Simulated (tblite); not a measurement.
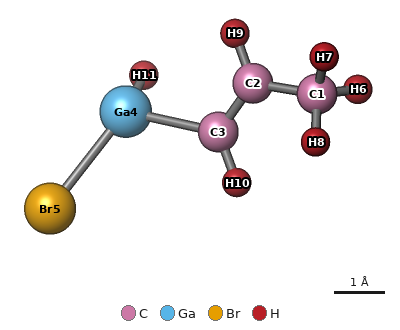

Starting structure of C$_{3}$H$_{6}$BrGa. The picture is a ball-and-stick view, seen at a tilt.

Method: GFN2-xTB geometry optimisation, gas phase (tblite).

```xyz
11

C    -1.9195    0.1607    0.4085
C    -0.4967   -0.2066    0.6140
C     0.4363    0.1461   -0.2327
Ga    2.4713   -0.4316    0.1523
Br    3.9638    1.4511   -0.7367
H    -2.4686   -0.6265   -0.1181
H    -2.4098    0.3123    1.3887
H    -1.9689    1.1738   -0.0836
H    -0.2427   -0.7819    1.4976
H     0.1727    0.7313   -1.1277
H     2.4676   -1.9261   -0.0032
```

Question: Where does the relaxation end?

Answer: The atom that moves furthest after the best rigid fit is H11 (0.81 Å). By element the largest moves are H 0.81 Å, Br 0.73 Å, Ga 0.33 Å, C 0.29 Å. Near-neighbour distances that change, for instance: Ga4–Br5 2.562 → 2.284 Å, C3–Ga4 2.150 → 2.000 Å, Ga4–H11 1.503 → 1.576 Å, C1–H8 1.127 → 1.088 Å. Bond angles that change, for instance: Br5–Ga4–H11 134.1° → 114.3°, C3–Ga4–H11 104.3° → 122.1°, C3–Ga4–Br5 107.0° → 123.6°. Among other motions, groups turn about C1–C2 by about 30°. After 87 geometry steps the energy has fallen by 97.7 kJ/mol.

Step by step:

```tsv
step	E − E(0), kJ/mol
0	0.00
1	-21.75
2	-44.93
3	-53.79
4	-59.24
5	-64.56
6	-72.09
7	-76.86
8	-79.07
9	-80.53
10	-82.59
14	-86.47
18	-88.09
22	-89.90
26	-91.10
30	-92.40
34	-94.23
38	-95.66
42	-96.01
46	-96.16
51	-96.53
55	-96.70
59	-97.01
63	-97.20
67	-97.37
71	-97.41
75	-97.43
79	-97.50
83	-97.60
87	-97.67
```

Final geometry:

```xyz
11

C    -1.9660    0.1110    0.4261
C    -0.5228   -0.2624    0.4087
C     0.4466    0.4284   -0.1877
Ga    2.3240   -0.2522   -0.0786
Br    4.1088    0.8023   -1.0363
H    -2.5627   -0.6901   -0.0098
H    -2.3013    0.2447    1.4544
H    -2.1439    1.0296   -0.1285
H    -0.2787   -1.1816    0.9394
H     0.2102    1.3506   -0.7204
H     2.6913   -1.5777    0.6917
```

The end point in the same view:

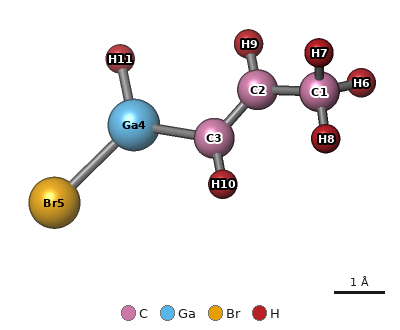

Cost: the GFN2-xTB geometry optimisation behind this (11 atoms in its input) needed 0.74 s (wall time) on one thread of Arm Neoverse N1, with a peak memory of 0.18 GiB. The host was shared with other jobs, which can slow a run.
